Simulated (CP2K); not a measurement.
**HF/3-21G run of C3H7F (2-fluoropropane)**

Aim: the energy change on altering one bond length of C3H7F (2-fluoropropane) at HF/3-21G, from 2 runs. 

The results are computed with CP2K 2026.2.

## (1) The structure to begin with

The species is C3H7F (11 atoms), meant as a singlet with charge 0. As SMILES, `CC(C)F`. Geometry: relaxed at PBE0-D4/def2-TZVP.

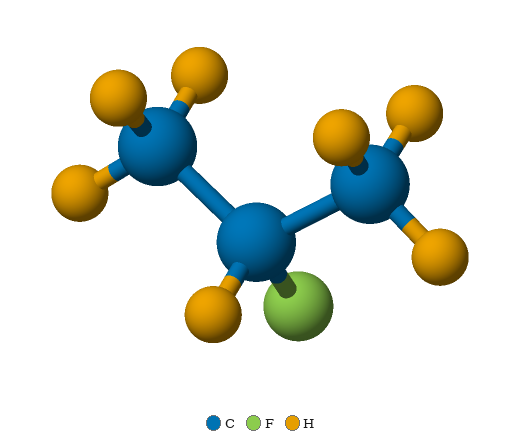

The structure, seen from a chosen angle (carbon blue, fluorine green, hydrogen amber).

## (2) The energy at HF/3-21G

run.inp reads:

```
&FORCE_EVAL
   METHOD QS
   &DFT
      BASIS_SET_FILE_NAME ./3_21g.basis
      POTENTIAL_FILE_NAME POTENTIAL
      CHARGE 0
      MULTIPLICITY 1
      &QS
         METHOD GAPW
         EPS_DEFAULT 1.0E-10
      &END QS
      &MGRID
         CUTOFF 280
         REL_CUTOFF 50
         NGRIDS 4
      &END MGRID
      &POISSON
         PERIODIC NONE
         POISSON_SOLVER MULTIPOLE
      &END POISSON
      &SCF
         SCF_GUESS ATOMIC
         EPS_SCF 1.0E-06
         MAX_SCF 40
         &OT ON
            MINIMIZER DIIS
            PRECONDITIONER FULL_ALL
         &END OT
         &OUTER_SCF
            EPS_SCF 1.0E-06
            MAX_SCF 10
         &END OUTER_SCF
      &END SCF
      &XC
         &XC_FUNCTIONAL NONE
         &END XC_FUNCTIONAL
         &HF
            FRACTION 1
            &SCREENING
               EPS_SCHWARZ 1.0E-10
               SCREEN_ON_INITIAL_P F
            &END SCREENING
            &INTERACTION_POTENTIAL
               POTENTIAL_TYPE COULOMB
            &END INTERACTION_POTENTIAL
            &MEMORY
               MAX_MEMORY 1050
            &END MEMORY
         &END HF
      &END XC
      &PRINT
         &MOMENTS
            PERIODIC F
            REFERENCE COM
            MAX_MOMENT 1
         &END MOMENTS
         &MO_CUBES
            NLUMO 5
            NHOMO -1
            WRITE_CUBE F
         &END MO_CUBES
         &LOWDIN ON
         &END LOWDIN
         &HIRSHFELD OFF
         &END HIRSHFELD
         &MO_MOLDEN ON
            NDIGITS 8
            NLUMO 5
         &END MO_MOLDEN
      &END PRINT
   &END DFT
   &SUBSYS
      &CELL
         ABC [angstrom] 10 10.6 10.1
         PERIODIC NONE
      &END CELL
      &COORD
         C     -0.234500     1.045100    -0.703000
         C     -0.479600    -0.306600    -0.081300
         C      0.626400    -0.766200     0.834700
         F     -0.614100    -1.242400    -1.108400
         H     -1.041900     1.303400    -1.390000
         H     -0.180600     1.814100     0.071000
         H      0.707700     1.043900    -1.256000
         H     -1.436600    -0.307200     0.453700
         H      1.578500    -0.788700     0.299400
         H      0.417300    -1.766700     1.216600
         H      0.722800    -0.085600     1.683800
      &END COORD
      &TOPOLOGY
         &CENTER_COORDINATES
         &END CENTER_COORDINATES
      &END TOPOLOGY
      &KIND C
         BASIS_SET 3-21G
         POTENTIAL ALL
         LEBEDEV_GRID 194
         RADIAL_GRID 100
      &END KIND
      &KIND F
         BASIS_SET 3-21G
         POTENTIAL ALL
         LEBEDEV_GRID 194
         RADIAL_GRID 100
      &END KIND
      &KIND H
         BASIS_SET 3-21G
         POTENTIAL ALL
         LEBEDEV_GRID 194
         RADIAL_GRID 100
      &END KIND
   &END SUBSYS
&END FORCE_EVAL

&GLOBAL
   PROJECT_NAME run
   RUN_TYPE ENERGY
   PRINT_LEVEL MEDIUM
&END GLOBAL
```

Started as:

```
$ OMP_NUM_THREADS=1 cp2k.psmp run.inp > run.out
```

The program printed:

```text
CP2K| version string:                                       CP2K version 2026.2
[...]
 GLOBAL| Method name                                                        CP2K
[...]
 GLOBAL| Run type                                                         ENERGY
[...]
 DFT| Spin restricted Kohn-Sham (RKS) calculation                            RKS
 DFT| Multiplicity                                                             1
[...]
 DFT| Charge                                                                   0
[...]
 QS| Method:                                                                GAPW
[...]
 QS| Density cutoff [a.u.]:                                                140.0
[...]
 QS| Relative density cutoff [a.u.]:                                        25.0
[...]
                             - Atoms:                                         11
[...]
                             - Spherical basis functions:                     50
[...]
 Number of electrons:                                                         34
[...]
     1 OT DIIS     0.15E+00    0.5     0.34955697      -204.0673250625 -2.04E+02
[...]
     6 OT DIIS     0.15E+00    0.2     0.00000073      -215.9363879568 -2.54E-09
  *** SCF run converged in     6 steps ***
[...]
  Overlap energy of the core charge distribution:               0.00000593803751
  Self energy of the core charge distribution:               -201.77494725403753
  Core Hamiltonian energy:                                    -22.15690282459806
  Hartree energy:                                              63.97703019572346
  Exchange-correlation energy:                                  0.00000000000000
  Hartree-Fock Exchange energy:                               -28.06524440738814
[...]
                     Mulliken Population Analysis
 #  Atom  Element  Kind  Atomic population                           Net charge
       1     C        1          6.616783                             -0.616783
       2     C        1          5.833190                              0.166810
       3     C        1          6.616869                             -0.616869
       4     F        2          9.418657                             -0.418657
       5     H        3          0.775766                              0.224234
       6     H        3          0.800285                              0.199715
       7     H        3          0.782926                              0.217074
       8     H        3          0.796620                              0.203380
       9     H        3          0.782735                              0.217265
      10     H        3          0.775950                              0.224050
      11     H        3          0.800219                              0.199781
 # Total charge                             34.000000                 -0.000000
[...]
  Dipole moment [Debye]
    X=  0.3282926E+00 Y=  0.1472197E+01 Z=  0.1548997E+01  Total=      2.1620663
[...]
 HOMO - LUMO gap [eV] :   19.949533
 ENERGY| Total FORCE_EVAL ( QS ) energy [hartree]           -215.936387956788565
[...]
```

It took 14 s on 1 thread of Arm Neoverse V2, shared host; peak memory 0.56 GiB.

## (3) The distorted shape at the same level

qs.inp reads:

```
&global
 project_name qs
 run_type ENERGY
 print_level MEDIUM
&end global

&force_eval
 method Quickstep
 &dft
  basis_set_file_name ./3_21g.basis
  potential_file_name POTENTIAL
  # Quickstep
  &qs
   method GAPW
   eps_default 1.0E-10
  &end qs
  &mgrid
   cutoff 280
   rel_cutoff 50
   ngrids 4
  &end mgrid
  # isolated system
  &poisson
   periodic NONE
   poisson_solver MULTIPOLE
  &end poisson
  # self-consistent field
  &scf
   scf_guess ATOMIC
   eps_scf 1.0E-06
   max_scf 40
   &ot
    minimizer DIIS
    preconditioner FULL_ALL
   &end ot
   &outer_scf
    eps_scf 1.0E-06
    max_scf 5
   &end outer_scf
  &end scf
  &xc
   &xc_functional NONE
   &end xc_functional
   # exact exchange
   &hf
    fraction 1
    &screening
     eps_schwarz 1.0E-10
    &end screening
    &memory
     max_memory 1050
    &end memory
   &end hf
  &end xc
  # extra output
  &print
   &moments
    periodic F
    reference COM
    max_moment 1
   &end moments
   &mo_cubes
    nlumo 1
    nhomo -1
    write_cube F
   &end mo_cubes
   &lowdin ON
   &end lowdin
   &hirshfeld OFF
   &end hirshfeld
   &mo_molden ON
    ndigits 8
    nlumo 1
   &end mo_molden
  &end print
 &end dft
 &subsys
  # vacuum box
  &cell
   abc 10 10.6 10.1
   periodic NONE
  &end cell
  &coord
   C     -0.375854     1.045280    -0.620036
   C     -0.620954    -0.306420     0.001664
   C      0.485046    -0.766020     0.917664
   F     -0.755454    -1.242220    -1.025436
   H     -1.183254     1.303580    -1.307036
   H     -0.321954     1.814280     0.153964
   H      0.707700     1.043900    -1.256000
   H     -1.577954    -0.307020     0.536664
   H      1.437146    -0.788520     0.382364
   H      0.275946    -1.766520     1.299564
   H      0.581446    -0.085420     1.766764
  &end coord
  &topology
   &center_coordinates
   &end center_coordinates
  &end topology
  &kind C
   basis_set 3-21G
   potential ALL
   lebedev_grid 194
   radial_grid 100
  &end kind
  &kind F
   basis_set 3-21G
   potential ALL
   lebedev_grid 194
   radial_grid 100
  &end kind
  &kind H
   basis_set 3-21G
   potential ALL
   lebedev_grid 194
   radial_grid 100
  &end kind
 &end subsys
&end force_eval
```

Started as:

```
$ OMP_NUM_THREADS=1 cp2k.psmp -i qs.inp > qs.out 2>&1
```

The program printed, shortened:

```text
CP2K| version string:                                       CP2K version 2026.2
[...]
 GLOBAL| Method name                                                        CP2K
[...]
 GLOBAL| Run type                                                         ENERGY
[...]
 DFT| Spin restricted Kohn-Sham (RKS) calculation                            RKS
 DFT| Multiplicity                                                             1
[...]
 DFT| Charge                                                                   0
[...]
 QS| Method:                                                                GAPW
[...]
 QS| Density cutoff [a.u.]:                                                140.0
[...]
 QS| Relative density cutoff [a.u.]:                                        25.0
[...]
                             - Atoms:                                         11
[...]
                             - Spherical basis functions:                     50
[...]
 Number of electrons:                                                         34
[...]
     1 OT DIIS     0.15E+00    0.5     0.35182073      -203.9859425709 -2.04E+02
[...]
     8 OT DIIS     0.15E+00    0.2     0.00000044      -215.9218165285 -1.04E-09
  *** SCF run converged in     8 steps ***
[...]
  Overlap energy of the core charge distribution:               0.00000512426295
  Self energy of the core charge distribution:               -201.77494725403753
  Core Hamiltonian energy:                                    -22.30649952292247
  Hartree energy:                                              64.09952576594341
  Exchange-correlation energy:                                  0.00000000000000
  Hartree-Fock Exchange energy:                               -28.00680908498701
[...]
                     Mulliken Population Analysis
 #  Atom  Element  Kind  Atomic population                           Net charge
       1     C        1          6.579907                             -0.579907
       2     C        1          5.833216                              0.166784
       3     C        1          6.615020                             -0.615020
       4     F        2          9.417452                             -0.417452
[...]
  Dipole moment [Debye]
    X=  0.2219901E+00 Y=  0.1455793E+01 Z=  0.1618231E+01  Total=      2.1879862
[...]
 HOMO - LUMO gap [eV] :   19.657062
 ENERGY| Total FORCE_EVAL ( QS ) energy [hartree]           -215.921816528491291
[...]
```

Run time: 14 s. Hardware: 1 thread of Arm Neoverse V2, shared host; peak memory 0.56 GiB.

## (4) What came out

At HF/3-21G:

| quantity | value |
| --- | --- |
| first shape: total energy | -215.93639 Eh |
| first shape: dipole moment | 2.16 D |
| first shape: HOMO energy | -12.84 eV |
| first shape: LUMO energy | 7.11 eV |
| first shape: HOMO–LUMO gap | 19.95 eV |
| distorted shape: total energy | -215.92182 Eh |
| distorted shape: dipole moment | 2.19 D |
| distorted shape: HOMO energy | -12.67 eV |
| distorted shape: LUMO energy | 6.99 eV |
| distorted shape: HOMO–LUMO gap | 19.66 eV |
| energy change with the C1–H7 bond stretched from 1.092 to 1.256 Å | 0.397 eV |

What this shows: With the C1–H7 bond stretched from 1.092 to 1.256 Å the energy rises by 0.40 eV (9.1 kcal/mol). The first shape isn't relaxed at this level, so the change isn't measured from a minimum. Mulliken charges (first shape) run from -0.62 on C3 to +0.22 on H5; they depend strongly on the basis. Mulliken charges (distorted shape) run from -0.62 on C3 to +0.23 on H5.
